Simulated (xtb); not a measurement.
CH4OZn: single-point calculation

- system: CH4OZn
- method: GFN1-xTB (xtb 6.7.1 later snapshot)

The geometry comes from this level: PBE0-D4/def2-TZVP.

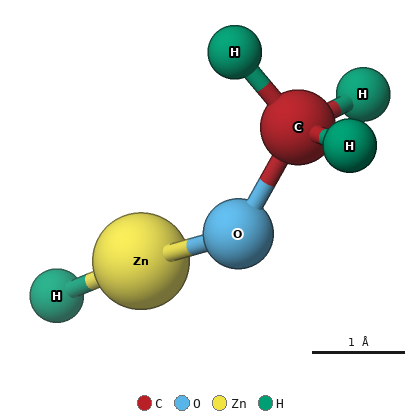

The structure (ball-and-stick view, seen at a tilt). Sticks mark near contacts.

### Input file (geom.xyz)
```
7
CH4OZn
C     -0.725300     0.742600    -0.153800
O      0.030000    -0.322900    -0.646100
Zn     1.247400    -1.326800     0.154800
H     -1.371200     1.123300    -0.953700
H     -0.104100     1.581700     0.189700
H     -1.378300     0.450700     0.680600
H      2.301600    -2.248700     0.728500
```

### File detailed.inp
```
$scc
   guess=goedecker
$end
```

Launch command:
```bash
xtb geom.xyz --gfn1 -I detailed.inp > out.txt
```

### Log
```
* xtb version 6.7.1
   ID    Z sym.   atoms
    1    6 C      1
    2    8 O      2
    3   30 Zn     3
    4    1 H      4-7

           -------------------------------------------------
          |                Calculation Setup                |
           -------------------------------------------------

          program call               : xtb geom.xyz --gfn1 -I detailed.inp
          coordinate file            : geom.xyz
          omp threads                :                     1

########################################################################
[WARNING] Please study the warnings concerning your input carefully
-1- prog_main_parseArguments: The use of '--gfn1' is discouraged, please use '--gfn 1' next time
########################################################################

           -------------------------------------------------
          |                 G F N 1 - x T B                 |
           -------------------------------------------------

      * Hamiltonian:
        H0-scaling (s, p, d)           1.850000    2.250000    2.000000
        zeta-weighting                 0.000000
      * Dispersion:
        s8                             2.400000
        a1                             0.630000
        a2                             5.000000
        s9                             0.000000
      * Repulsion:
        kExp                           1.500000
        rExp                           1.000000
      * Coulomb:
        alpha                          2.000000
        third order                    atomic
        anisotropic                    false
      * Halogen bond correction:
        rad-scale                      1.300000
        damping                        0.440000

          ...................................................
          :                      SETUP                      :
          :.................................................:
          :  # basis functions                  20          :
          :  # atomic orbitals                  20          :
          :  # shells                           14          :
          :  # electrons                        16          :
          :  # halogen bonds                     0          :
          :  max. iterations                   250          :
          :  Hamiltonian                  GFN1-xTB          :
          :  restarted?                      false          :
          :  GBSA solvation                  false          :
          :  PC potential                    false          :
          :  electronic temp.          300.0000000     K    :
          :  accuracy                    1.0000000          :
          :  -> integral cutoff          0.2500000E+02      :
          :  -> integral neglect         0.1000000E-07      :
          :  -> SCF convergence          0.1000000E-05 Eh   :
          :  -> wf. convergence          0.2000000E-04 e    :
          :  Broyden damping             0.4000000          :
          :  net charge                          0          :
          :  unpaired electrons                  0          :
          ...................................................

 iter      E             dE          RMSdq      gap      omega  full diag
   1     -9.7871403 -0.978714E+01  0.676E+00    5.53       0.0  T
   2     -9.8109558 -0.238156E-01  0.396E+00    5.59       1.0  T
   3     -9.8111045 -0.148679E-03  0.961E-01    5.84       1.0  T
   4     -9.8120312 -0.926697E-03  0.119E-01    5.62       1.0  T
   5     -9.8121589 -0.127723E-03  0.191E-02    5.69       2.0  T
   6     -9.8121605 -0.160399E-05  0.480E-03    5.69       7.9  T
   7     -9.8121606 -0.675067E-07  0.165E-03    5.69      22.9  T
   8     -9.8121606 -0.105677E-07  0.735E-05    5.69     514.0  T
   9     -9.8121606  0.206484E-10  0.867E-05    5.69     435.8  T

   *** convergence criteria satisfied after 9 iterations ***

         #    Occupation            Energy/Eh            Energy/eV
      -------------------------------------------------------------
         1        2.0000           -0.7075059             -19.2522
         2        2.0000           -0.6077826             -16.5386
         3        2.0000           -0.5365704             -14.6008
         4        2.0000           -0.5285429             -14.3824
         5        2.0000           -0.5199994             -14.1499
         6        2.0000           -0.4845970             -13.1866
         7        2.0000           -0.4097364             -11.1495
         8        2.0000           -0.4059962             -11.0477 (HOMO)
         9                         -0.1968629              -5.3569 (LUMO)
        10                         -0.1746350              -4.7521
        11                         -0.1691737              -4.6035
        12                         -0.0955075              -2.5989
        13                         -0.0582090              -1.5839
       ...                                ...                  ...
        20                          0.6037356              16.4285
      -------------------------------------------------------------
                  HL-Gap            0.2091333 Eh            5.6908 eV
             Fermi-level           -0.3014296 Eh           -8.2023 eV

 SCC (total)                   0 d,  0 h,  0 min,  0.004 sec
 SCC setup                      ...        0 min,  0.000 sec (  1.750%)
 Dispersion                     ...        0 min,  0.000 sec (  0.728%)
 classical contributions        ...        0 min,  0.000 sec (  0.156%)
 integral evaluation            ...        0 min,  0.001 sec ( 22.212%)
 iterations                     ...        0 min,  0.001 sec ( 33.859%)
 molecular gradient             ...        0 min,  0.002 sec ( 38.831%)
 printout                       ...        0 min,  0.000 sec (  2.163%)

         :::::::::::::::::::::::::::::::::::::::::::::::::::::
         ::                     SUMMARY                     ::
         :::::::::::::::::::::::::::::::::::::::::::::::::::::
         :: total energy              -9.747672114541 Eh    ::
         :: gradient norm              0.016130965413 Eh/a0 ::
         :: HOMO-LUMO gap              5.690805707214 eV    ::
         ::.................................................::
         :: SCC energy                -9.812160613047 Eh    ::
         :: -> electrostatic           0.068010266981 Eh    ::
         :: repulsion energy           0.065847677073 Eh    ::
         :: dispersion energy         -0.001359178566 Eh    ::
         :: halogen bond corr.         0.000000000000 Eh    ::
         :: add. restraining           0.000000000000 Eh    ::
         :: total charge              -0.000000000000 e     ::
         :::::::::::::::::::::::::::::::::::::::::::::::::::::

           -------------------------------------------------
          |                Property Printout                |
           -------------------------------------------------

    * Orbital Energies and Occupations

         #    Occupation            Energy/Eh            Energy/eV
      -------------------------------------------------------------
         1        2.0000           -0.7075059             -19.2522
         2        2.0000           -0.6077826             -16.5386
         3        2.0000           -0.5365704             -14.6008
         4        2.0000           -0.5285429             -14.3824
         5        2.0000           -0.5199994             -14.1499
         6        2.0000           -0.4845970             -13.1866
         7        2.0000           -0.4097364             -11.1495
         8        2.0000           -0.4059962             -11.0477 (HOMO)
         9                         -0.1968629              -5.3569 (LUMO)
        10                         -0.1746350              -4.7521
        11                         -0.1691737              -4.6035
        12                         -0.0955075              -2.5989
        13                         -0.0582090              -1.5839
        14                         -0.0381772              -1.0389
        15                         -0.0332152              -0.9038
        16                          0.1903735               5.1803
        17                          0.2843467               7.7375
        18                          0.2844081               7.7391
        19                          0.4254966              11.5784
        20                          0.6037356              16.4285
      -------------------------------------------------------------
                  HL-Gap            0.2091333 Eh            5.6908 eV
             Fermi-level           -0.3014296 Eh           -8.2023 eV

  Mulliken/CM5 charges         n(s)   n(p)   n(d)
     1      0.19469  0.07275   0.951  2.854  0.000
     2     -0.60758 -0.75901   1.669  4.938  0.000
     3      0.52960  0.62370   0.950  0.520  0.000
     4      0.00496  0.06365   0.995  0.000  0.000
     5     -0.00846  0.04870   1.008  0.000  0.000
     6     -0.00833  0.04885   1.008  0.000  0.000
     7     -0.10488 -0.09863   1.105  0.000  0.000

Wiberg/Mayer (AO) data.
largest (>0.10) Wiberg bond orders for each atom

 ---------------------------------------------------------------------------
     #   Z sym  total        # sym  WBO       # sym  WBO       # sym  WBO
 ---------------------------------------------------------------------------
     1   6      3.947 --     2      0.979     6      0.978     5      0.978
                             4      0.976
     2   8      1.993 --     1      0.979     3      0.862
     3  30      1.807 --     7      0.898     2      0.862
     4   1      1.020 --     1      0.976
     5   1      1.015 --     1      0.978
     6   1      1.015 --     1      0.978
     7   1      0.993 --     3      0.898
 ---------------------------------------------------------------------------

Topologies differ in total number of bonds
Writing topology from bond orders to xtbtopo.mol

 dipole moment from electron density (au)
     X       Y       Z
   0.1246   0.1541   0.6571  total (Debye):    1.745

           -------------------------------------------------
          | TOTAL ENERGY               -9.747672114541 Eh   |
          | GRADIENT NORM               0.016130965413 Eh/α |
          | HOMO-LUMO GAP               5.690805707214 eV   |
           -------------------------------------------------

------------------------------------------------------------------------
------------------------------------------------------------------------
 total:
 *  cpu-time:     0 d,  0 h,  0 min,  0.010 sec
 * ratio c/w:     1.000 speedup
 SCF:
 *  cpu-time:     0 d,  0 h,  0 min,  0.004 sec
 * ratio c/w:     1.000 speedup
```

### Standard error
```
normal termination of xtb
```

### Key numbers

| quantity | value |
| --- | --- |
| outcome | converged |
| electrons treated | 16 |
| total energy | −9.747672 hartree |
| dispersion energy | −0.001359 hartree |
| basis functions | 20 |
| HOMO | −11.05 eV |
| LUMO | −5.36 eV |
| dipole moment | 1.74 D |
| hardware | 1 thread of Arm Neoverse N1, 24 GiB of memory available, shared host |
| peak memory | 0.074 GiB |
